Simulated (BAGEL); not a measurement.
# CH7NSi (SMILES C[SiH2]N): HF/STO-3G (density fitting with qzvpp-jkfit)

Aim: the vertical singlet–triplet gap of CH7NSi at HF/STO-3G (density fitting with qzvpp-jkfit), from 2 runs. 

The results are computed with BAGEL 1.2.2.

## (1) The structure to begin with

The species is CH7NSi (10 atoms), meant as a singlet with charge 0. As SMILES, `C[SiH2]N`. Geometry: relaxed at PBE0-D4/def2-TZVP. This is one conformer, not always the lowest.

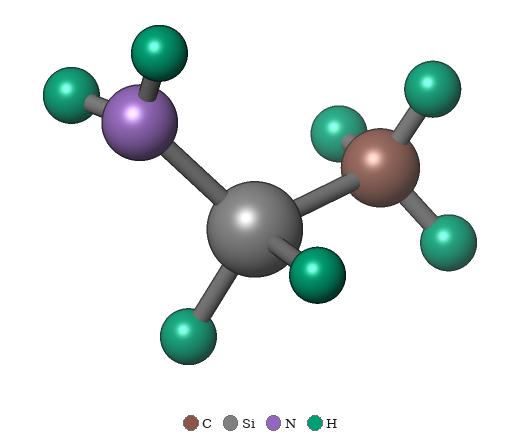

Viewed from a chosen angle; carbon brown, silicon grey, nitrogen purple, hydrogen teal.

## (2) The energy at HF/STO-3G (density fitting with qzvpp-jkfit)

The input, job.json:

```json
{ "bagel" : [

{
  "title" : "molecule",
  "basis" : "sto-3g",
  "df_basis" : "qzvpp-jkfit",
  "angstrom" : true,
  "geometry" : [
    { "atom" : "C", "xyz" : [      -1.164000,       0.523700,      -0.550500 ] },
    { "atom" : "Si", "xyz" : [       0.201300,      -0.665200,      -0.076700 ] },
    { "atom" : "N", "xyz" : [       1.478100,      -0.020900,       0.879700 ] },
    { "atom" : "H", "xyz" : [      -1.921800,       0.016300,      -1.155000 ] },
    { "atom" : "H", "xyz" : [      -0.773200,       1.361000,      -1.134500 ] },
    { "atom" : "H", "xyz" : [      -1.657900,       0.930900,       0.335700 ] },
    { "atom" : "H", "xyz" : [       0.818500,      -1.192400,      -1.324900 ] },
    { "atom" : "H", "xyz" : [      -0.399200,      -1.784200,       0.700500 ] },
    { "atom" : "H", "xyz" : [       2.165200,       0.593000,       0.474400 ] },
    { "atom" : "H", "xyz" : [       1.336200,       0.186700,       1.854400 ] }
  ]
},

{ "title" : "hf" },

{ "title" : "print", "file" : "orbitals.molden", "orbitals" : true }

]}
```

Launch:

```bash
$ BAGEL_NUM_THREADS=1 BAGEL job.json > job.out
```

What it wrote:

```text
* using 1 threads per process

  ===============================================================
  ===============================================================

  *** Geometry ***

  { "atom" : "C", "xyz" : [     -2.199641,      0.989650,     -1.040294 ] },
  { "atom" : "Si", "xyz" : [      0.380402,     -1.257046,     -0.144942 ] },
  { "atom" : "N", "xyz" : [      2.793204,     -0.039495,      1.662392 ] },
  { "atom" : "H", "xyz" : [     -3.631676,      0.030803,     -2.182634 ] },
  { "atom" : "H", "xyz" : [     -1.461136,      2.571917,     -2.143894 ] },
  { "atom" : "H", "xyz" : [     -3.132977,      1.759146,      0.634381 ] },
  { "atom" : "H", "xyz" : [      1.546741,     -2.253309,     -2.503698 ] },
  { "atom" : "H", "xyz" : [     -0.754379,     -3.371649,      1.323753 ] },
  { "atom" : "H", "xyz" : [      4.091635,      1.120608,      0.896486 ] },
  { "atom" : "H", "xyz" : [      2.525052,      0.352812,      3.504308 ] },

  Number of auxiliary basis functions:      406

  Since a DF basis is specified, we compute 2- and 3-index integrals:
    o Being stored without compression. Storage requirement is 0.002 GB

  Number of basis functions:       26
  Number of electrons      :       34

    * METHOD: MOLECULE                             0.12

  *** RHF ***

  === Nuclear Repulsion ===
   116.4321246787

      * DIIS with orbital gradients will be used.

  === RHF iteration (sto-3g) ===
      0       -380.81418206          0.01092522           0.01
      1       -380.84270518          0.00250697           0.01
      2       -380.84447539          0.00060297           0.01
      3       -380.84461716          0.00007221           0.01
      4       -380.84461998          0.00002434           0.01
      5       -380.84462036          0.00000365           0.01
      6       -380.84462037          0.00000072           0.01
      7       -380.84462037          0.00000016           0.01
      8       -380.84462037          0.00000004           0.01
      9       -380.84462037          0.00000001           0.01
     10       -380.84462037          0.00000000           0.01
    * SCF iteration converged.

    * Permanent dipole moment:
           (    0.111182,    -0.351075,    -0.036514) a.u.

    * METHOD: HF                                   0.19

    * METHOD: PRINT                                0.00

  ===============================================================
```

Wall time 0.44 s (1 thread of Arm Neoverse V1, shared host).

## (3) The triplet at the same level

The input, input.json:

```json
{ "bagel" : [

{
  "title" : "molecule",
  "basis" : "sto-3g",
  "df_basis" : "qzvpp-jkfit",
  "angstrom" : "true",
  "geometry" : [
    { "atom" : "C", "xyz" : [   -1.164000,    0.523700,   -0.550500 ] },
    { "atom" : "Si", "xyz" : [    0.201300,   -0.665200,   -0.076700 ] },
    { "atom" : "N", "xyz" : [    1.478100,   -0.020900,    0.879700 ] },
    { "atom" : "H", "xyz" : [   -1.921800,    0.016300,   -1.155000 ] },
    { "atom" : "H", "xyz" : [   -0.773200,    1.361000,   -1.134500 ] },
    { "atom" : "H", "xyz" : [   -1.657900,    0.930900,    0.335700 ] },
    { "atom" : "H", "xyz" : [    0.818500,   -1.192400,   -1.324900 ] },
    { "atom" : "H", "xyz" : [   -0.399200,   -1.784200,    0.700500 ] },
    { "atom" : "H", "xyz" : [    2.165200,    0.593000,    0.474400 ] },
    { "atom" : "H", "xyz" : [    1.336200,    0.186700,    1.854400 ] }
  ]
},
{
  "title" : "uhf",
  "nopen" : 2
},
{
  "title" : "print",
  "file" : "orbitals.molden",
  "orbitals" : "true"
}

]}
```

Launch:

```bash
$ BAGEL_NUM_THREADS=1 BAGEL input.json > input.out
```

What it wrote:

```text
* using 1 threads per process

  ===============================================================
  ===============================================================

  *** Geometry ***

  { "atom" : "C", "xyz" : [     -2.199641,      0.989650,     -1.040294 ] },
  { "atom" : "Si", "xyz" : [      0.380402,     -1.257046,     -0.144942 ] },
  { "atom" : "N", "xyz" : [      2.793204,     -0.039495,      1.662392 ] },
  { "atom" : "H", "xyz" : [     -3.631676,      0.030803,     -2.182634 ] },
  { "atom" : "H", "xyz" : [     -1.461136,      2.571917,     -2.143894 ] },
  { "atom" : "H", "xyz" : [     -3.132977,      1.759146,      0.634381 ] },
  { "atom" : "H", "xyz" : [      1.546741,     -2.253309,     -2.503698 ] },
  { "atom" : "H", "xyz" : [     -0.754379,     -3.371649,      1.323753 ] },
  { "atom" : "H", "xyz" : [      4.091635,      1.120608,      0.896486 ] },
  { "atom" : "H", "xyz" : [      2.525052,      0.352812,      3.504308 ] },

  Number of auxiliary basis functions:      406

  Since a DF basis is specified, we compute 2- and 3-index integrals:
    o Being stored without compression. Storage requirement is 0.002 GB

  Number of basis functions:       26
  Number of electrons      :       34

    * METHOD: MOLECULE                             0.12

  *** Open-shell HF ***

  === Nuclear Repulsion ===
   116.4321246787

      * DIIS with orbital gradients will be used.

  === UHF iteration (sto-3g) ===
      0       -380.41023124          0.01596435           0.02
      1       -380.46668860          0.00831565           0.02
      2       -380.48465850          0.00424279           0.02
      3       -380.49142723          0.00204124           0.02
      4       -380.49466784          0.00061391           0.02
      5       -380.49520731          0.00029137           0.02
      6       -380.49555984          0.00009675           0.02
      7       -380.49561781          0.00003303           0.02
      8       -380.49562654          0.00001397           0.02
      9       -380.49562782          0.00000862           0.02
     10       -380.49562821          0.00000501           0.02
     11       -380.49562825          0.00000263           0.02
     12       -380.49562826          0.00000094           0.02
     13       -380.49562826          0.00000033           0.02
     14       -380.49562826          0.00000017           0.02
     15       -380.49562826          0.00000007           0.02
     16       -380.49562826          0.00000003           0.02
     17       -380.49562826          0.00000001           0.02
     18       -380.49562826          0.00000001           0.02
    * SCF iteration converged.

    * S^2 (UHF) is 2.0051

    * Permanent dipole moment:
           (   -1.056107,    -0.521825,    -0.788345) a.u.

    * METHOD: UHF                                  0.49

    * METHOD: PRINT                                0.00

  ===============================================================
```

Wall time 0.72 s (1 thread of Arm Neoverse V1, shared host).

## (4) Outcome

Level: HF/STO-3G (density fitting with qzvpp-jkfit).

```
                                        quantity          value
                           singlet: total energy  -380.84462 Eh
                          singlet: dipole moment         0.94 D
                            singlet: HOMO energy       -7.98 eV
                            singlet: LUMO energy       13.74 eV
                          singlet: HOMO–LUMO gap       21.73 eV
                           triplet: total energy  -380.49563 Eh
                          triplet: dipole moment         3.60 D
                                   triplet: ⟨S²⟩          2.005
vertical energy of the triplet above the singlet       9.497 eV
```

In words: At this shape the triplet lies 9.50 eV (916 kJ/mol) above the singlet. In a minimal basis such a difference can be off by several eV, whatever the method.
